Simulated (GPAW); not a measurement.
# W2COS MXene monolayer: work function by functional and basis

Aim: the work function of both faces of W2COS MXene monolayer, and its spread over functionals and bases.

Method: GPAW, PAW setups; layer in a repeated cell with vacuum, relaxation of atoms and in-plane cell, in the first sound run; inputs show where later runs differ, in GPAW 26.7.0.

### 1. Starting point

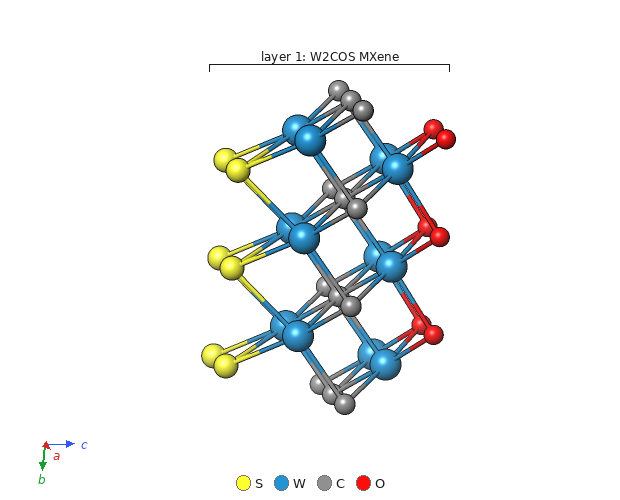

Start, viewed from the side, with the c axis across the page; sulfur yellow, tungsten blue, carbon grey, oxygen red. 2×3×1 cells are drawn. Some periodic images of atoms are drawn too.

The cell holds 5 atoms: 1 S, 2 W, 1 C and 1 O. Cell: a = 3.125 Å, b = 3.125 Å, c = 21.317 Å, α = 90.0°, β = 90.0°, γ = 120.0°. Vacuum lies along c.

### 2. Relaxation

The atoms are relaxed first, since the surface dipole, and with it the work function, follows the positions of the outer layers.

File run.py:

```python
import json
import numpy as np
from ase import Atoms
from ase.filters import FrechetCellFilter
from ase.optimize import BFGS
from gpaw import GPAW, PW

slab = Atoms(
    ['S', 'W', 'C', 'W', 'O'],
    positions=[
        [-0.00000, 1.80446, 8.00000],
        [1.56270, 0.90223, 9.74184],
        [0.00000, 0.00000, 10.97504],
        [-0.00000, 1.80446, 12.20825],
        [1.56270, 0.90223, 13.31724]],
    cell=[[3.12541, 0.0, 0.0], [-1.5627, 2.70668, 0.0], [0.0, 0.0, 21.3172]],
    pbc=[True, True, True])

slab.calc = GPAW(mode=PW(600), xc='PBE', kpts={'size': (12, 12, 1), 'gamma': True},
                 occupations={'name': 'fermi-dirac', 'width': 0.05}, nbands='160%',
                 convergence={'density': 1e-05}, maxiter=200,
                 symmetry={'tolerance': 1e-3}, txt='slab.txt')
result = {}
# The in-plane cell is free; stress needs a cell that repeats along all three vectors
path = []
opt = BFGS(FrechetCellFilter(slab, mask=[1, 1, 0, 0, 0, 1]), maxstep=0.2)
opt.attach(lambda: path.append((slab.get_potential_energy(), slab.positions.tolist(), slab.get_forces().tolist())))
result['relaxed'] = bool(opt.run(fmax=0.02, steps=45))
result['path'] = path
result['cell'] = slab.cell.tolist()
print('in-plane lattice', slab.cell.cellpar().round(4)[[0, 1, 5]])
energy = slab.get_potential_energy()
fermi = slab.calc.get_fermi_level()
v = slab.calc.get_electrostatic_potential().mean((0, 1)) - fermi
n = slab.calc.get_pseudo_density().mean((0, 1))
L = slab.cell[2, 2]
z = np.arange(len(v)) * L / len(v)
low, high = slab.positions[:, 2].min(), slab.positions[:, 2].max()
below, above = np.interp([low - 5.8, high + 5.8], z, v)
slopes = [np.interp(x, z, np.gradient(v, z)) for x in (low - 5.8, high + 5.8)]
eps = np.array([[slab.calc.get_eigenvalues(k, s) for k in range(len(slab.calc.get_ibz_k_points()))]
                for s in range(slab.calc.get_number_of_spins())]) - fermi
top, bottom = eps[eps < 0].max(), eps[eps > 0].min()
dipole = slab.get_dipole_moment()[2]
print(f'energy {energy:.4f} eV, Fermi level {fermi:.4f} eV, dipole {dipole:.5f} e A')
print(f'potential 5.8 A off the faces, from the Fermi level: lower {below:.4f} eV, upper {above:.4f} eV')
print(f'slope of the potential there: lower {slopes[0]:.5f}, upper {slopes[1]:.5f} eV/A')
print(f'nearest levels on the mesh: {top:.4f} and {bottom:.4f} eV')
print('magnetic moment', round(slab.get_magnetic_moment(), 3))
result.update(energy=energy, fermi=fermi, dipole=dipole, below=below, above=above, slopes=slopes, edges=[top, bottom],
              z=z.tolist(), v=v.tolist(), n=n.tolist(), positions=slab.positions.tolist(),
              forces=slab.get_forces(apply_constraint=False).tolist(), moments=slab.get_magnetic_moments().tolist())
json.dump(result, open('result.json', 'w'))
```

On the command line:

```sh
OMP_NUM_THREADS=1 OPENBLAS_NUM_THREADS=1 python run.py
```

Output:

```text
Step          Energy          fmax
BFGS:    0      -44.025895        1.861547
BFGS:    1      -44.098292        1.475464
BFGS:    2      -44.202992        1.861374
BFGS:    3      -44.260467        0.693383
BFGS:    4      -44.283198        0.621422
BFGS:    5      -44.342517        0.594369
BFGS:    6      -44.361801        0.523004
BFGS:    7      -44.393995        0.409456
BFGS:    8      -44.407383        0.352590
BFGS:    9      -44.413617        0.128066
BFGS:   10      -44.413917        0.019561
in-plane lattice [  3.1716   3.1716 120.    ]
energy -44.4086 eV, Fermi level 0.4337 eV, dipole -0.05733 e A
potential 5.8 A off the faces, from the Fermi level: lower 5.1926 eV, upper 5.4583 eV
slope of the potential there: lower -0.05609, upper -0.05554 eV/A
nearest levels on the mesh: -0.0057 and 0.0942 eV
magnetic moment 0.0
```

It took 14 min on 1 thread of Intel Xeon 6975P-C (Granite Rapids), shared host; peak memory 0.54 GiB.

This step gave:

```
dipole along the normal                    : -0.05733 e·Å
levels nearest the Fermi level on the mesh : -0.005662, 0.09425 eV from the Fermi level
```

The electrostatic potential energy of an electron (without an applied field's), less the Fermi level, planar mean oscillates, so the rows of the table below give means over windows of 2 Å about each position, cut where the curve ends. Its maxima inside the range that stand out by 2 % of the span (Å: eV): 8.9: -6.11, 10.7: -12.1, 11.3: -13.0, 12.9: -10.4. Its minima: 8.2: -19.4, 9.9: -25.1, 11.0: -15.0, 12.0: -25.4, 13.0: -11.5.

Table of electrostatic potential energy of an electron (without an applied field's), less the Fermi level, planar mean by z; means over each step:

```
z (Å)  electrostatic potential energy of an electron (without an applied field's), less the Fermi level, planar mean (eV)
    0                                                                                                                5.30
    2                                                                                                                5.21
    4                                                                                                                5.10
    6                                                                                                                4.81
    8                                                                                                               -7.54
   10                                                                                                               -16.4
   12                                                                                                               -17.0
   14                                                                                                                1.20
   16                                                                                                                5.62
   18                                                                                                                5.51
   20                                                                                                                5.40
```

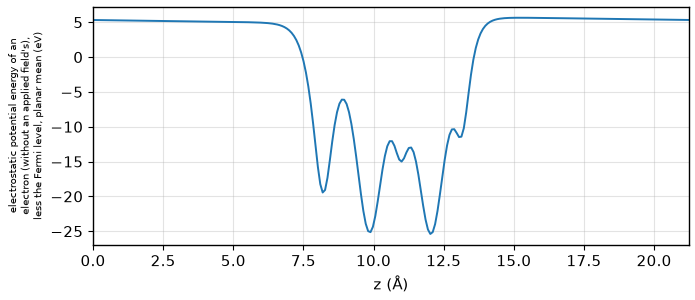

Electrostatic potential energy of an electron (without an applied field's), less the Fermi level, planar mean, plotted against z.

The pseudo valence density, planar mean oscillates, so the rows of the table below give means over windows of 2 Å about each position, cut where the curve ends. Its maxima inside the range that stand out by 2 % of the span (Å: e/Å³): 8.5: 0.504, 9.9: 1.53, 12.1: 1.52, 13.1: 0.893. Its minima: 9.0: 0.466, 10.7: 0.666, 12.6: 0.742.

Table of pseudo valence density, planar mean by z; means over each step:

```
z (Å)  pseudo valence density, planar mean (e/Å³)
    4                                      1.9e-5
    6                                      0.0103
    8                                       0.356
   10                                       0.908
   12                                       0.977
   14                                       0.273
   16                                      3.3e-4
   18                                           0
```

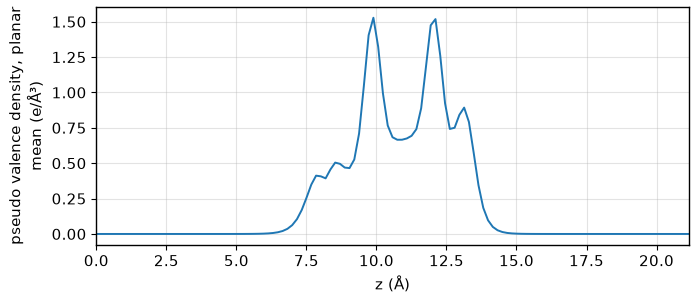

Pseudo valence density, planar mean, plotted against z.

The relaxation lowered the energy of the cell by 0.395 eV (energies extrapolated to zero smearing; the optimiser's log prints free energies). The largest force left on a free atom is 0.020 eV/Å.

### 3. The slab's potential

The work function is the vacuum plateau of the electrostatic potential less the Fermi level; a dipole layer lets the two faces have plateaus of their own.

This step: GPAW, PAW setups; slab in vacuum (GPAW 26.7.0).

The cell differs from the one that the last finished run ended in (c 21.317 → 20.958 Å).

run.py, as its differences from that of step 2:

```diff
@@ -3,4 +3,2 @@
 from ase import Atoms
-from ase.filters import FrechetCellFilter
-from ase.optimize import BFGS
 from gpaw import GPAW, PW
@@ -10,23 +8,16 @@
     positions=[
-        [-0.00000, 1.80446, 8.00000],
-        [1.56270, 0.90223, 9.74184],
-        [0.00000, 0.00000, 10.97504],
-        [-0.00000, 1.80446, 12.20825],
-        [1.56270, 0.90223, 13.31724]],
-    cell=[[3.12541, 0.0, 0.0], [-1.5627, 2.70668, 0.0], [0.0, 0.0, 21.3172]],
-    pbc=[True, True, True])
+        [-0.00000, 1.83111, 8.00000],
+        [1.58578, 0.91555, 9.65588],
+        [0.00000, -0.00000, 10.77554],
+        [-0.00000, 1.83111, 11.84860],
+        [1.58578, 0.91555, 12.95818]],
+    cell=[[3.17157, -0.0, 0.0], [-1.58578, 2.74665, 0.0], [0.0, 0.0, 20.9582]],
+    pbc=[True, True, False])
 
-slab.calc = GPAW(mode=PW(600), xc='PBE', kpts={'size': (12, 12, 1), 'gamma': True},
+slab.calc = GPAW(mode=PW(500), xc='PBE', kpts={'size': (12, 12, 1), 'gamma': True},
                  occupations={'name': 'fermi-dirac', 'width': 0.05}, nbands='160%',
                  convergence={'density': 1e-05}, maxiter=200,
+                 poissonsolver={'dipolelayer': 'xy'},
                  symmetry={'tolerance': 1e-3}, txt='slab.txt')
 result = {}
-# The in-plane cell is free; stress needs a cell that repeats along all three vectors
-path = []
-opt = BFGS(FrechetCellFilter(slab, mask=[1, 1, 0, 0, 0, 1]), maxstep=0.2)
-opt.attach(lambda: path.append((slab.get_potential_energy(), slab.positions.tolist(), slab.get_forces().tolist())))
-result['relaxed'] = bool(opt.run(fmax=0.02, steps=45))
-result['path'] = path
-result['cell'] = slab.cell.tolist()
-print('in-plane lattice', slab.cell.cellpar().round(4)[[0, 1, 5]])
 energy = slab.get_potential_energy()
```

Output:

```text
energy -44.0530 eV, Fermi level 0.5254 eV, dipole -0.03949 e A
potential 5.8 A off the faces, from the Fermi level: lower 4.9244 eV, upper 5.7502 eV
slope of the potential there: lower 0.00034, upper 0.00043 eV/A
nearest levels on the mesh: -0.0056 and 0.0933 eV
magnetic moment 0.0
```

The job ended after 81 s (1 thread; peak memory 0.27 GiB).

Numbers from this step:

- dipole along the normal: -0.03949 e·Å
- levels nearest the Fermi level on the mesh: -0.005591, 0.09335 eV from the Fermi level
- upper work function: 5.750 eV
- lower work function: 4.924 eV

The electrostatic potential energy of an electron (without an applied field's), less the Fermi level, planar mean oscillates, so the rows of the table below give means over windows of 2 Å about each position, cut where the curve ends. Its maxima inside the range that stand out by 2 % of the span (Å: eV): 8.7: -6.04, 10.4: -12.0, 11.1: -13.0, 12.6: -10.3. Its minima: 8.0: -19.3, 9.6: -25.2, 10.8: -15.0, 11.9: -25.3, 12.9: -11.5.

The electrostatic potential energy of an electron (without an applied field's), less the Fermi level, planar mean by z; means over each step:

```
z (Å)  electrostatic potential energy of an electron (without an applied field's), less the Fermi level, planar mean (eV)
    0                                                                                                                5.00
    2                                                                                                                4.92
    4                                                                                                                4.92
    6                                                                                                                4.58
    8                                                                                                               -8.66
   10                                                                                                               -17.1
   12                                                                                                               -16.7
   14                                                                                                                2.92
   16                                                                                                                5.75
   18                                                                                                                5.75
   20                                                                                                                5.73
```

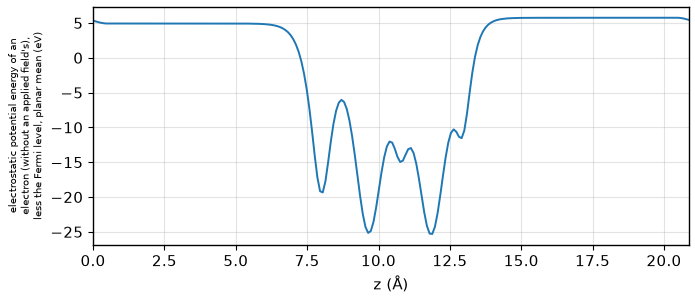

Electrostatic potential energy of an electron (without an applied field's), less the Fermi level, planar mean against z.

The pseudo valence density, planar mean oscillates, so the rows of the table below give means over windows of 2 Å about each position, cut where the curve ends. Its maxima inside the range that stand out by 2 % of the span (Å: e/Å³): 8.4: 0.504, 9.7: 1.51, 11.8: 1.52, 12.9: 0.891. Its minima: 8.8: 0.462, 10.7: 0.665, 12.5: 0.735.

The pseudo valence density, planar mean by z; means over each step:

```
z (Å)  pseudo valence density, planar mean (e/Å³)
    4                                      3.8e-5
    6                                      0.0201
    8                                       0.396
   10                                       0.927
   12                                       0.995
   14                                       0.188
   16                                      1.7e-4
   18                                           0
```

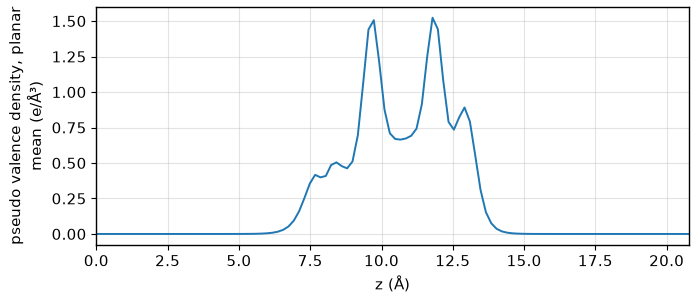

Pseudo valence density, planar mean, plotted against z.

The potential is flat to 4.3e-4 eV/Å where it is read, so the vacuum is wide enough.

### 4. Self-consistent run: xc = "revPBE"

The same geometry under revPBE, to see how far the functional moves the levels against the vacuum.

run.py, as its differences from that of step 3:

```diff
@@ -16,3 +16,3 @@
 
-slab.calc = GPAW(mode=PW(500), xc='PBE', kpts={'size': (12, 12, 1), 'gamma': True},
+slab.calc = GPAW(mode=PW(500), xc='revPBE', kpts={'size': (12, 12, 1), 'gamma': True},
                  occupations={'name': 'fermi-dirac', 'width': 0.05}, nbands='160%',
```

Output:

```text
energy -42.1558 eV, Fermi level 0.6314 eV, dipole -0.03769 e A
potential 5.8 A off the faces, from the Fermi level: lower 4.8227 eV, upper 5.6111 eV
slope of the potential there: lower 0.00033, upper 0.00043 eV/A
nearest levels on the mesh: -0.0071 and 0.0962 eV
magnetic moment 0.0
```

Elapsed: 84 s, on 1 thread; peak memory 0.26 GiB.

Numbers from this step:

```yaml
dipole_along_the_normal: -0.03769 e·Å
levels_nearest_the_fermi_level_on_the_mesh: -0.007055, 0.09622 eV from the Fermi level
upper_work_function: 5.611 eV
lower_work_function: 4.823 eV
```

The electrostatic potential energy of an electron (without an applied field's), less the Fermi level, planar mean oscillates, so the rows of the table below give means over windows of 2 Å about each position, cut where the curve ends. Its maxima inside the range that stand out by 2 % of the span (Å: eV): 8.7: -6.11, 10.4: -12.1, 11.1: -13.0, 12.6: -10.4. Its minima: 8.0: -19.4, 9.6: -25.2, 10.8: -15.1, 11.9: -25.4, 12.9: -11.6.

Table of electrostatic potential energy of an electron (without an applied field's), less the Fermi level, planar mean by z; means over each step:

```
z (Å)  electrostatic potential energy of an electron (without an applied field's), less the Fermi level, planar mean (eV)
    0                                                                                                                4.90
    2                                                                                                                4.82
    4                                                                                                                4.82
    6                                                                                                                4.48
    8                                                                                                               -8.73
   10                                                                                                               -17.1
   12                                                                                                               -16.8
   14                                                                                                                2.79
   16                                                                                                                5.61
   18                                                                                                                5.61
   20                                                                                                                5.59
```

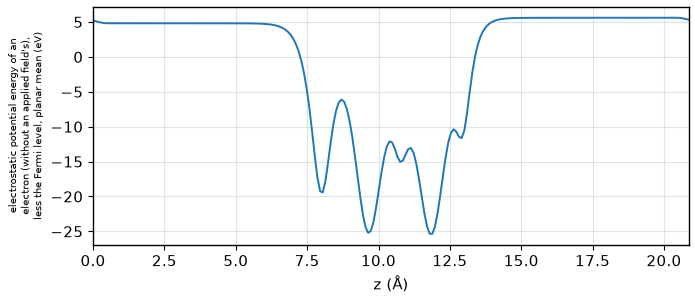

Electrostatic potential energy of an electron (without an applied field's), less the Fermi level, planar mean, plotted against z.

The pseudo valence density, planar mean oscillates, so the rows of the table below give means over windows of 2 Å about each position, cut where the curve ends. Its maxima inside the range that stand out by 2 % of the span (Å: e/Å³): 8.4: 0.505, 9.7: 1.51, 11.8: 1.52, 12.9: 0.891. Its minima: 8.8: 0.462, 10.7: 0.664, 12.5: 0.735.

Table of pseudo valence density, planar mean by z; means over each step:

```
z (Å)  pseudo valence density, planar mean (e/Å³)
    4                                      3.8e-5
    6                                      0.0200
    8                                       0.396
   10                                       0.926
   12                                       0.995
   14                                       0.188
   16                                      1.7e-4
   18                                           0
```

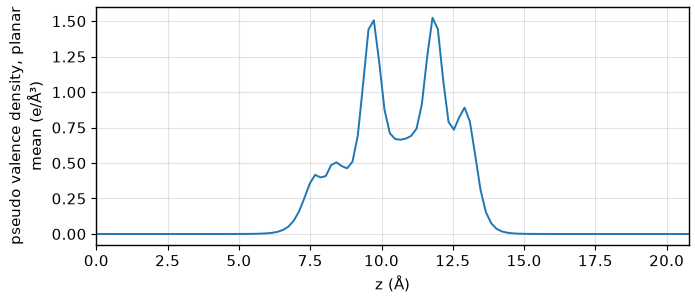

Pseudo valence density, planar mean against z.

Force by atom:

```
atom  x (eV/Å)  y (eV/Å)  z (eV/Å)   size
  S1     0.000     0.000    -0.137  0.137
  W2     0.000     0.000    -0.098  0.098
  C3     0.000     0.000     0.008  0.008
  W4     0.000     0.000    -0.015  0.015
  O5     0.000     0.000     0.202  0.202
```

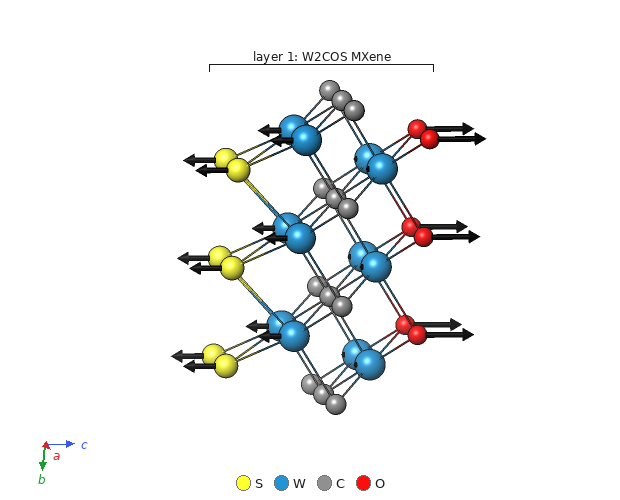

Force as arrows, the longest 0.202 eV/Å. 2×3×1 cells are drawn. Some periodic images of atoms are drawn too.

The upper face's work function is 5.611 eV, against 5.750 eV in the first plane-wave PBE run at this geometry.

[end of part 1 of 3]

[Logs are printed without paths, hosts, clocks, repeated set-up lines and the standing remarks that a program may print on its own settings, such as how far it seeks lower states.]

[Hosts, paths, dates, database ids (printed as entryN), source tags and the programs' standing remarks are cut or masked in the printed files.]
